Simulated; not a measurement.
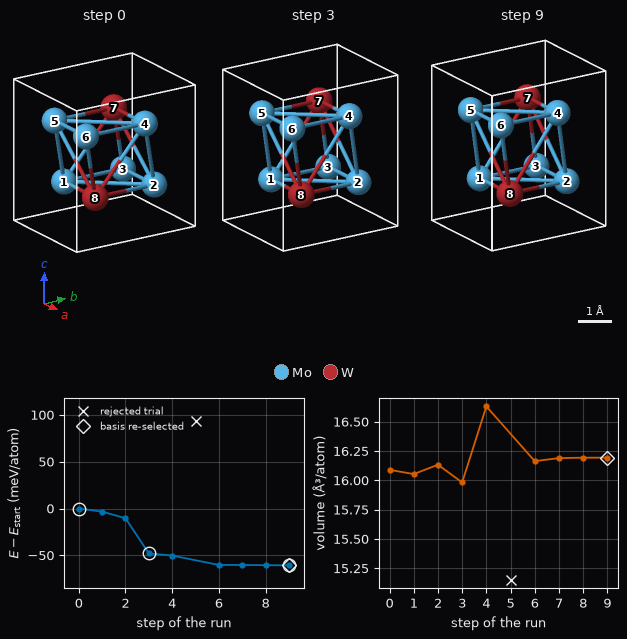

Frames of a relaxation of a crystal of Mo₃W (a generated structure, set up in P6_3/mmc) (coarse preliminary run), marked on the history of the run. A ball-and-stick model of the cell of the calculation, seen slightly off an axis.

Level of theory: DFT PBE, scalar-relativistic, plane waves, PAW. (plane-wave cutoff 420 eV; k-point mesh 6 × 6 × 4; occupations gaussian; smearing width 0.1 eV; no spin polarisation; cell and atoms relaxed; force threshold 0.04 eV/Å; at most 70 steps)

Question: Describe the path.

Answer: After 7 accepted moves (9 points after the start) the energy has fallen by 60.7 meV per atom. Largest force component: 0.0026 eV/Å at the start, 0.0023 eV/Å at the end. The pressure goes from 0.06 to 0.03 GPa. The line search rejected the trial step at point 5 of the run, counted from 0. At 1 point the geometry stayed and the basis and grid were re-selected for the new cell (energy shift of 0.2 meV per atom at most each time). The largest moves relative to the cell, 0.007 Å, are those of Mo1, Mo2, Mo3, Mo4, Mo5 and Mo6. Mo1 goes along [−1 −2 0]. W stays in place. The volume changes by +0.6 %, with a = b 5.753 → 5.511 Å (−4.2 %), c 4.491 → 4.926 Å (+9.7 %). Among the contacts that change: Mo1–W7 2.788 → 2.931 Å, Mo1–Mo5 2.798 → 2.933 Å, Mo1–Mo2 2.891 → 2.758 Å, Mo1–W8 2.877 → 2.755 Å. The space group stays P6_3/mmc (No. 194). Cost: 3.8 min on 1 thread of Arm Neoverse N1 (shared host), peak memory 0.48 GiB. Energy changes below include the shifts from bases selected anew. From step 0 to 3: volume −0.7 %, energy −47.9 meV per atom. From step 3 to 9: volume +1.3 %, energy −12.8 meV per atom.
